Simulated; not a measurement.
**Si4B: density, localisation and related maps**

Input file:

```
crystal:
  lattice:
    - [-4.0807304384, 4.0807304384, 2.5571535288]
    - [4.0807304384, -4.0807304384, 2.5571535288]
    - [4.0807304384, 4.0807304384, -2.5571535288]
  atoms:
    - { symbol: Si, position: [0.3136899729, 0.4086128564, 0.2746989297] }
    - { symbol: Si, position: [0.4363100271, 0.8413871436, 0.2253010703] }
    - { symbol: Si, position: [0.1339139267, 0.0389910432, 0.7253010703] }
    - { symbol: Si, position: [0.1586128564, 0.3839139267, 0.5949228834] }
    - { symbol: Si, position: [0.9610089568, 0.6863100271, 0.0949228834] }
    - { symbol: Si, position: [0.6160860733, 0.2110089568, 0.7746989297] }
    - { symbol: Si, position: [0.7889910432, 0.5636899729, 0.4050771166] }
    - { symbol: Si, position: [0.5913871436, 0.8660860733, 0.9050771166] }
    - { symbol: B, position: [0.0, 0.0, 0.0] }
    - { symbol: B, position: [0.75, 0.25, 0.5] }
basis:
  ecutwfc: 420
kpoints:
  mp_grid: { grid: [8, 8, 8] }
hamiltonian:
  xc: pbe
scf:
  occupations: { method: gaussian, width: 0.1 }
output:
  forces: true
  stress: true
  eigenvalues: true
  write_density: true
  write_potential: true
  elf: true
  volumetric_format: npy
relax:
  adjacent_minimum: "off"
  f_tol: 0.001
  max_steps: 60
  cell: { stress_tol: 0.01 }
```

Launched as:

```sh
dft run input.yaml --threads 3 --pin off --max-ram 7680MiB --backend cpu --events-out ev --progress --plain --runs-dir out
```

Below, planes, directions and counts refer to the conventional cell (a = 8.16 Å, b = 8.16 Å, c = 5.11 Å, α = 90.00°, β = 90.00°, γ = 90.00°).

Space group I4₁/a; a generated structure, not necessarily the stable one.

These are results of an electronic-structure code, DFT PBE, scalar-relativistic, plane waves, PAW, not measurements.

Core electrons are frozen (PAW), and the valence fields are smoothed inside the atomic spheres.

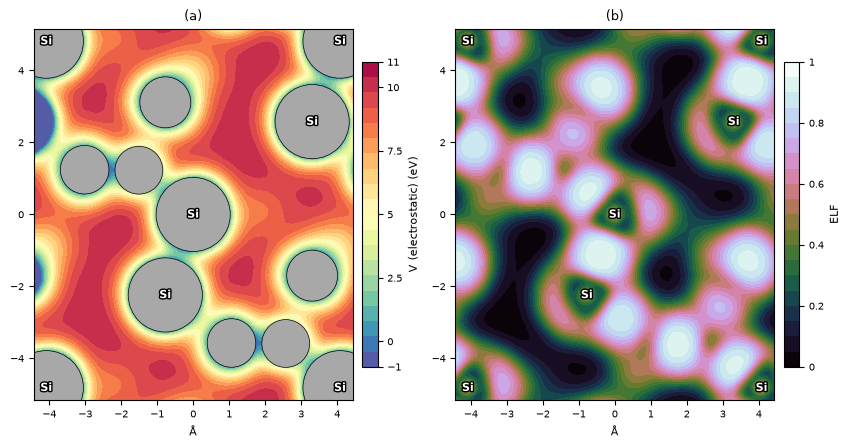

Figure 1. (a) electrostatic potential energy of an electron; (b) electron localisation function on the (011) plane of the conventional cell. Grey discs cover the atomic cores in the potential map.

Describe what can be read from this map.

- The section cuts through Si sites.
- Atoms just off the plane (Si, 0.7 Å away and B, 0.6 Å away) can leave unmarked features too.
- Si–Si (2.37 Å): the ELF peaks at about 0.95 between the atoms.
- Outside the cores the potential energy rises away from the atoms and is highest about 2.0 Å from the nearest atoms; its zero is arbitrary.

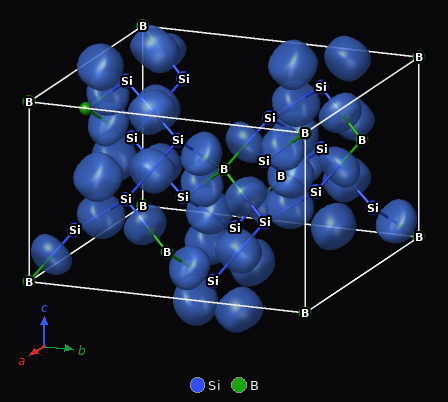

Figure 2. Isosurface of the electron localisation function at 0.8 (blue), seen slightly off an axis. Core shells and regions of very low density are left out. Sticks mark near contacts.

Where are the electrons localised?

The surface consists of 16 regions between bonded B–Si atoms and 24 regions between bonded Si–Si atoms, counted in one cell of 20 atoms. Regions shared between cells count once. Profiles from the grid: Si–B (2.03 Å): the ELF peaks at about 0.95 between the atoms.

Does the calculation make it a metal, or give it a gap?

It is gapless in this calculation (a metal or semimetal).

The PBE cell relaxation behind this (10 atoms in its input) took 20 s on 3 threads of Intel Xeon 6975P-C (Granite Rapids), with a peak memory of 0.75 GiB. The host was shared, and the program was a development build.
